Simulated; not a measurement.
## Nudged elastic band of B2NH6 (charge +1)

- system: B2NH6, charge +1, SMILES BB[NH3+]
- method: RKS B3LYP-D4/STO-3G

It belongs to a series of runs on one base structure; here: band between the two ends. Figures and captions count atoms from 1; the log counts them from 0 in places.

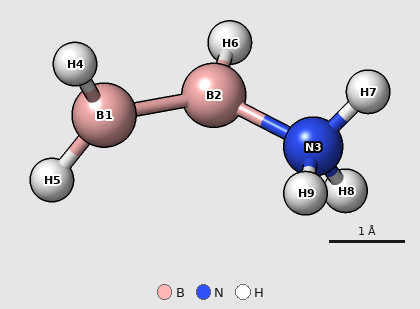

**Figure 1.** The starting structure (ball-and-stick view, seen at a tilt; atoms are numbered from 1 in the order of the input). Bond lengths as drawn: B–B 1.64 Å, B–H 1.18 Å, B–N 1.58 Å and H–N 1.06 Å.

## Summary

| quantity | value |
| --- | --- |
| outcome | converged |
| highest image above the start | 0.017 eV |
| highest image above the end | 0.017 eV |
| hardware | 1 thread of Arm Neoverse V1, 24 GiB of memory available, shared host |
| wall time | 27 s |
| peak memory | 0.17 GiB |

Whether the highest image is a saddle point, and of what order, was not checked.

## Input
```yaml
crystal:
  periodic: [false, false, false]
  atoms:
    - { symbol: B, position_ang: [-1.240978, 0.791176, -0.658967] }
    - { symbol: B, position_ang: [0.272858, 0.182281, -0.504161] }
    - { symbol: "N", position_ang: [0.742542, -0.662182, 0.746593] }
    - { symbol: H, position_ang: [-1.502042, 1.870224, -0.260463] }
    - { symbol: H, position_ang: [-2.090921, 0.166717, -1.187194] }
    - { symbol: H, position_ang: [1.147922, 0.300373, -1.286364] }
    - { symbol: H, position_ang: [1.604109, -0.227731, 1.192645] }
    - { symbol: H, position_ang: [1.044447, -1.636067, 0.444435] }
    - { symbol: H, position_ang: [0.022063, -0.7848, 1.513474] }
total_charge: 1
basis:
  gaussian: { orbitals: STO-3G }
hamiltonian:
  xc: b3lyp
  dispersion: d4
neb:
  order_check: false
  images: 6
  f_tol: 0.05
  max_iterations: 60
  initial_path: idpp
  climbing: false
  final_atoms:
    - { symbol: B, position_ang: [-1.26084293, 0.66799695, -0.75124462] }
    - { symbol: B, position_ang: [0.30345791, 0.37017434, -0.36387007] }
    - { symbol: "N", position_ang: [0.7395766, -0.67853601, 0.73619293] }
    - { symbol: H, position_ang: [-1.87096313, 1.510341, -0.19446008] }
    - { symbol: H, position_ang: [-1.79880762, 0.05779974, -1.60552046] }
    - { symbol: H, position_ang: [1.24447346, 0.88954251, -0.85025444] }
    - { symbol: H, position_ang: [1.37008428, -1.4229101, 0.31317465] }
    - { symbol: H, position_ang: [-0.05219237, -1.18392263, 1.22607542] }
    - { symbol: H, position_ang: [1.3252138, -0.2104948, 1.48990465] }
```

Run as:
```bash
dft run input.yaml --threads 1 --pin off --max-ram 2048MiB --backend cpu --events-out ev --progress --plain --runs-dir out
```

## The program's output
```
Engine: dft, aarch64-unknown-linux-gnu
Functional definition: B3LYP
  parameter a0 = 0.2
  parameter ax = 0.72
  parameter ac = 0.81
  exchange = (1 - a0 - ax)*slater_x + ax*b88_x + a0*exact_x
  correlation = (1 - ac)*vwn_rpa_c + ac*lyp_c
307 factors; integrals over basis functions are off by at most 3.3e-5 eV
mean field evaluation 1: about -2896.9484 eV, gradient 1.5e1 eV
mean field evaluation 2: about -2897.0535 eV, gradient 1.5e1 eV
mean field evaluation 4: about -2897.6096 eV, gradient 1.1e-1 eV
mean field evaluation 8: about -2897.5400 eV, gradient 4.3e-4 eV
mean field -2897.53998979 eV, -106.4826306016 hartree, gradient 6.8e-5 eV, S^2 0.000000; 0 other end points of the search recorded, 0 dependent functions left out
the calculation of the forces begins
reference -2897.54017345 eV, -106.4826373511 hartree; 11, 11 occupied and 10, 10 virtual orbitals, 307 factors
309 factors; integrals over basis functions are off by at most 4.3e-5 eV
mean field evaluation 16: about -2897.5399 eV, gradient 1.9e-1 eV
mean field -2897.54009507 eV, -106.4826344707 hartree, gradient 6.8e-5 eV, S^2 0.000000; 0 other end points of the search recorded, 0 dependent functions left out
[... from here on the field's lines of each further geometry are left out, up to the last ...]
NEB iter   1: max|band force component| = 1.130e0 eV/Å  barrier→ = 0.0554 eV  barrier← = 0.0555 eV  Δτ_max = 0.0620 Å  (149 SCF iters)
NEB iter   2: max|band force component| = 1.700e-1 eV/Å  barrier→ = 0.0200 eV  barrier← = 0.0201 eV  Δτ_max = 0.0408 Å  (137 SCF iters)
NEB iter   3: max|band force component| = 2.257e-1 eV/Å  barrier→ = 0.0207 eV  barrier← = 0.0207 eV  Δτ_max = 0.0176 Å  (143 SCF iters)
the calculation of the forces begins
reference -2897.53746384 eV, -106.4825377749 hartree; 11, 11 occupied and 10, 10 virtual orbitals, 309 factors
307 factors; integrals over basis functions are off by at most 2.6e-5 eV
mean field -2897.52315137 eV, -106.4820118012 hartree, gradient 1.6e-5 eV, S^2 0.000000; 1 other end points of the search recorded, 0 dependent functions left out
the calculation of the forces begins
reference -2897.52333409 eV, -106.4820185161 hartree; 11, 11 occupied and 10, 10 virtual orbitals, 307 factors
NEB iter   4: max|band force component| = 3.336e-2 eV/Å  barrier→ = 0.0165 eV  barrier← = 0.0166 eV  Δτ_max = 0.0000 Å  (250 SCF iters)
```

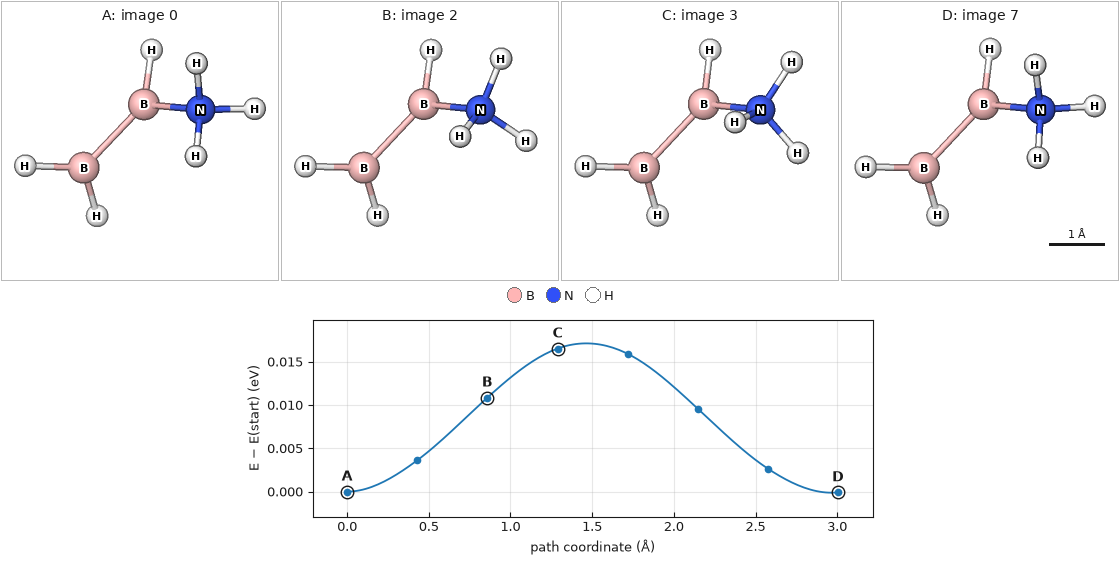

**Figure 2.** Images of the last band (counted from 0; ball-and-stick, seen at a tilt) above the energy along the path; the line is a cubic interpolation that uses the forces. The highest image is number 3, 0.017 eV above the start and 0.017 eV above the end; start and end have the same energy. The path is 3.01 Å long. The band converged in 4 iterations.

```
Total energy: -2897.65874701 eV, -106.4869948490 hartree
Atom 0 at    -1.258045     0.565693    -0.800735 Å, force    -0.013744    -0.004254     0.003665 eV/Å
Atom 1 at     0.317845     0.340917    -0.408701 Å, force     0.014011     0.018013    -0.020102 eV/Å
Atom 2 at     0.769916    -0.577202     0.798868 Å, force    -0.032717    -0.004538    -0.004422 eV/Å
Atom 3 at    -1.876347     1.457019    -0.337820 Å, force     0.001080     0.000089    -0.001438 eV/Å
Atom 4 at    -1.793177    -0.143134    -1.577043 Å, force    -0.001685    -0.000151     0.005687 eV/Å
Atom 5 at     1.229867     0.820452    -0.982846 Å, force     0.005205    -0.008657     0.009198 eV/Å
Atom 6 at     1.810534    -0.541642     0.995009 Å, force     0.007212    -0.000803     0.009309 eV/Å
Atom 7 at     0.527997    -1.595090     0.610875 Å, force     0.012238     0.000501    -0.001831 eV/Å
Atom 8 at     0.271410    -0.327022     1.702390 Å, force     0.008401    -0.000200    -0.000066 eV/Å
Dipole moment:     0.497602    -0.474665     0.629322 e Å
this run last wrote the band of iteration 4 to [file]
```

## The last band as extended XYZ (Å, eV, eV/Å)
```
9
Properties=species:S:1:pos:R:3:forces:R:3 image=0 energy=-2897.67509
B    -1.2410    0.7912   -0.6590    0.0105  -0.0037   0.0009
B     0.2729    0.1823   -0.5042   -0.0020   0.0035  -0.0041
N     0.7425   -0.6622    0.7466    0.0131  -0.0142   0.0082
H    -1.5020    1.8702   -0.2605   -0.0029   0.0026  -0.0018
H    -2.0909    0.1667   -1.1872   -0.0051   0.0012   0.0000
H     1.1479    0.3004   -1.2864   -0.0026   0.0038  -0.0050
H     1.6041   -0.2277    1.1926   -0.0107  -0.0043  -0.0012
H     1.0444   -1.6361    0.4444   -0.0042   0.0116   0.0062
H     0.0221   -0.7848    1.5135    0.0038  -0.0005  -0.0033
9
Properties=species:S:1:pos:R:3:forces:R:3 image=1 energy=-2897.67146
B    -1.2544    0.7182   -0.7037   -0.0036  -0.0022  -0.0023
B     0.2961    0.2406   -0.4713    0.0005   0.0102  -0.0044
N     0.7534   -0.6248    0.7705   -0.0075  -0.0081  -0.0120
H    -1.6427    1.7490   -0.2824    0.0034   0.0054  -0.0039
H    -2.0047    0.0448   -1.3165   -0.0037  -0.0005   0.0079
H     1.1981    0.4628   -1.1984    0.0016  -0.0054   0.0030
H     1.7042   -0.3270    1.1362    0.0000   0.0051   0.0094
H     0.8669   -1.6405    0.4746    0.0087   0.0005   0.0012
H     0.0829   -0.6231    1.5909    0.0008  -0.0051   0.0010
9
Properties=species:S:1:pos:R:3:forces:R:3 image=2 energy=-2897.66423
B    -1.2598    0.6413   -0.7497   -0.0092  -0.0032   0.0012
B     0.3120    0.2941   -0.4400    0.0069   0.0161  -0.0126
N     0.7640   -0.5955    0.7877   -0.0244  -0.0102  -0.0138
H    -1.7677    1.6088   -0.3061    0.0032   0.0054  -0.0044
H    -1.9039   -0.0605   -1.4457   -0.0041  -0.0013   0.0098
H     1.2261    0.6392   -1.1009    0.0043  -0.0096   0.0066
H     1.7726   -0.4336    1.0711    0.0065   0.0061   0.0139
H     0.6914   -1.6252    0.5299    0.0134   0.0004  -0.0021
H     0.1655   -0.4688    1.6538    0.0034  -0.0037   0.0015
9
Properties=species:S:1:pos:R:3:forces:R:3 image=3 energy=-2897.65856
B    -1.2580    0.5657   -0.8007   -0.0137  -0.0043   0.0037
B     0.3178    0.3409   -0.4087    0.0140   0.0180  -0.0201
N     0.7699   -0.5772    0.7989   -0.0327  -0.0045  -0.0044
H    -1.8763    1.4570   -0.3378    0.0011   0.0001  -0.0014
H    -1.7932   -0.1431   -1.5770   -0.0017  -0.0002   0.0057
H     1.2299    0.8205   -0.9828    0.0052  -0.0087   0.0092
H     1.8105   -0.5416    0.9950    0.0072  -0.0008   0.0093
H     0.5280   -1.5951    0.6109    0.0122   0.0005  -0.0018
H     0.2714   -0.3270    1.7024    0.0084  -0.0002  -0.0001
9
Properties=species:S:1:pos:R:3:forces:R:3 image=4 energy=-2897.65917
B    -1.2493    0.4961   -0.8596   -0.0134  -0.0045   0.0030
B     0.3124    0.3818   -0.3743    0.0142   0.0149  -0.0212
N     0.7673   -0.5652    0.8096   -0.0333   0.0048   0.0015
H    -1.9703    1.3008   -0.3864   -0.0015  -0.0068   0.0022
H    -1.6719   -0.2028   -1.7106    0.0013   0.0025  -0.0015
H     1.2095    0.9890   -0.8411    0.0047  -0.0055   0.0118
H     1.8191   -0.6467    0.9089    0.0081  -0.0098   0.0021
H     0.3824   -1.5498    0.7138    0.0077   0.0006   0.0018
H     0.4007   -0.2031    1.7397    0.0123   0.0038   0.0002
9
Properties=species:S:1:pos:R:3:forces:R:3 image=5 energy=-2897.66552
B    -1.2335    0.4337   -0.9247   -0.0089  -0.0010   0.0021
B     0.2956    0.4199   -0.3345    0.0076   0.0072  -0.0179
N     0.7555   -0.5513    0.8264   -0.0259   0.0155   0.0052
H    -2.0513    1.1441   -0.4574   -0.0034  -0.0104   0.0033
H    -1.5380   -0.2446   -1.8401    0.0036   0.0043  -0.0064
H     1.1665    1.1330   -0.6872    0.0033  -0.0036   0.0113
H     1.7977   -0.7460    0.8153    0.0082  -0.0147  -0.0029
H     0.2564   -1.4867    0.8329    0.0029  -0.0007   0.0046
H     0.5511   -0.1022    1.7692    0.0127   0.0033   0.0007
9
Properties=species:S:1:pos:R:3:forces:R:3 image=6 energy=-2897.67244
B    -1.2109    0.3765   -0.9901   -0.0038   0.0027   0.0016
B     0.2683    0.4585   -0.2892    0.0015   0.0014  -0.0110
N     0.7378   -0.5295    0.8523   -0.0082   0.0126   0.0052
H    -2.1193    0.9867   -0.5493   -0.0029  -0.0079   0.0018
H    -1.3901   -0.2756   -1.9564    0.0034   0.0034  -0.0055
H     1.1027    1.2541   -0.5390    0.0010  -0.0016   0.0052
H     1.7446   -0.8383    0.7184    0.0011  -0.0097  -0.0027
H     0.1501   -1.4041    0.9628    0.0003  -0.0001   0.0047
H     0.7168   -0.0284    1.7905    0.0074  -0.0007   0.0006
9
Properties=species:S:1:pos:R:3:forces:R:3 image=7 energy=-2897.67517
B    -1.2409    0.4620   -0.9204   -0.0016   0.0010   0.0044
B     0.2754    0.4432   -0.2987    0.0054  -0.0012   0.0023
N     0.7402   -0.5705    0.8222    0.0052  -0.0060  -0.0033
H    -2.0818    1.1363   -0.4408    0.0011  -0.0016  -0.0022
H    -1.5135   -0.1845   -1.8687   -0.0002   0.0003  -0.0005
H     1.1573    1.1615   -0.6120   -0.0014  -0.0010   0.0009
H     1.5615   -1.1533    0.4811   -0.0098   0.0071   0.0050
H    -0.0004   -1.2469    1.1632    0.0050   0.0043  -0.0005
H     1.1022   -0.0479    1.6743   -0.0036  -0.0029  -0.0061
```
